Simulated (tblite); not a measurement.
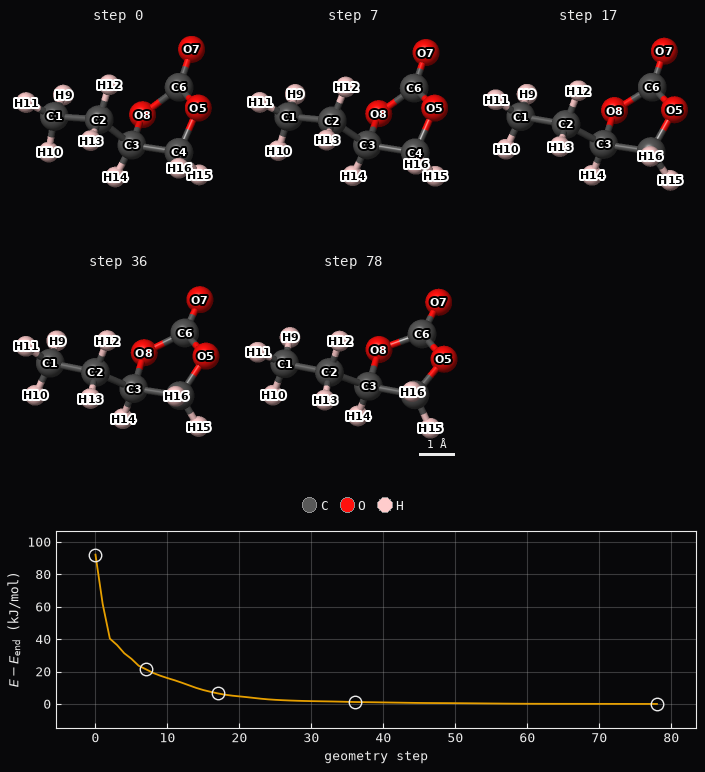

Frames of a relaxation of C5H8O3, marked on the history of the run. A ball-and-stick model, seen at a tilt.

Computed with tblite, GFN2-xTB geometry optimisation, gas phase. 

Question: What happens along the run?

Answer: Over 78 geometry steps the energy falls by 92.1 kJ/mol. H16 moves most after the best rigid fit: 0.67 Å. Largest moves by element: H 0.67 Å, O 0.51 Å, C 0.29 Å. Near-neighbour distances that change, for instance: C6–O7 1.267 → 1.185 Å, C6–O8 1.412 → 1.340 Å, O5–C6 1.391 → 1.346 Å, C4–H15 1.137 → 1.094 Å. Among the angles between lasting bonds that change: C1–C2–C3 103.6° → 111.3°, C3–C2–H12 115.7° → 108.6°, C3–O8–C6 104.1° → 111.0°. Among other motions, torsion angles change about C3–C4 by about 45°, C4–O5 by about 30°, C3–O8 by about 30°. From step 0 to 7: H10 moves most (0.16 Å), energy −70.7 kJ/mol. From step 7 to 17: H15 moves most (0.26 Å), energy −14.9 kJ/mol. From step 17 to 36: O7 moves most (0.23 Å), energy −5.31 kJ/mol. From step 36 to 78: H11 moves most (0.20 Å), energy −1.19 kJ/mol.

| step | E − E(0), kJ/mol |
| --- | --- |
| 0 | 0.00 |
| 1 | -30.40 |
| 2 | -51.83 |
| 3 | -55.79 |
| 4 | -60.85 |
| 5 | -64.29 |
| 6 | -68.54 |
| 7 | -70.72 |
| 8 | -72.99 |
| 9 | -74.70 |
| 10 | -76.17 |
| 14 | -82.24 |
| 17 | -85.62 |
| 21 | -87.92 |
| 24 | -89.31 |
| 28 | -90.17 |
| 31 | -90.47 |
| 35 | -90.83 |
| 39 | -91.12 |
| 42 | -91.33 |
| 46 | -91.56 |
| 49 | -91.63 |
| 53 | -91.77 |
| 57 | -91.94 |
| 60 | -92.02 |
| 64 | -92.06 |
| 67 | -92.07 |
| 71 | -92.09 |
| 74 | -92.11 |
| 78 | -92.13 |
